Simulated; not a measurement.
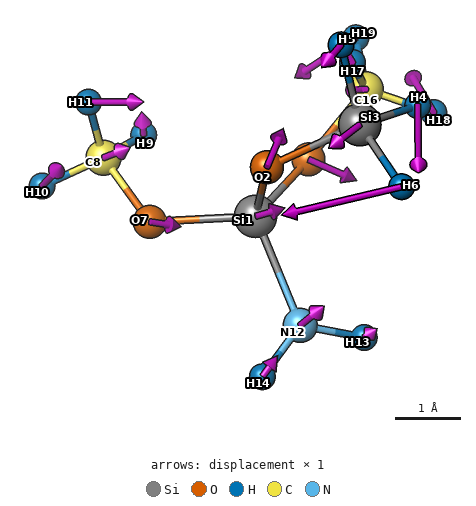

A relaxation of C2H11NO3Si2. The starting structure is drawn; purple arrows show the displacements, at their true length. The two geometries are superimposed by the best rigid fit.

The picture is a ball-and-stick view, seen at a tilt.

The run prepares the start of a later molecular dynamics calculation, from a guessed geometry.

Theory: RKS r2SCAN-D4/STO-3G. Set-up: no spin polarisation; force threshold 0.02 eV/Å; at most 40 steps.

Q: Which element moves most?

A: Hydrogen: up to 1.94 Å, against 0.91 Å for carbon.

Q: What happened in the run?

A: After 27 accepted moves (31 points after the start) the energy has fallen by 48.0 kcal/mol. The largest force component goes from 2.5 to 0.014 eV/Å. The line search rejected the trial steps at points 11, 18, 19, 25 of the run, counted from 0. The forces were under the threshold at step 26 (counted from 0), but the run went on from there. The atom that moves furthest after the best rigid fit is an H atom (1.94 Å). Largest moves by element: H 1.94 Å, C 0.91 Å, O 0.86 Å, Si 0.76 Å, N 0.65 Å. Among the contacts that change: N–Si 1.819 → 1.755 Å, C–O 1.420 → 1.460 Å, O–Si 1.680 → 1.711 Å, H–N 1.060 → 1.047 Å. Bond angles that change, for instance: H–N–H 120.0° → 104.9°, Si–O–C 125.0° → 111.3°, Si–O–C 125.0° → 111.7°. Among other motions, groups turn about O–Si by about 70°, C–O by about 60°, O–Si by about 55°.

Limits of the set-up: STO-3G is a minimal basis, so the numbers are rough.

The r2SCAN-D4/STO-3G relaxation behind this (19 atoms in its input) took 4.8 min on one thread of Arm Neoverse V2, with a peak memory of 0.2 GiB. The command was `dft run input.yaml --threads 1 --pin off --max-ram 2048MiB --backend cpu --events-out ev --progress --plain --runs-dir out`. The host was shared, so the time is rough. The program was a development build.
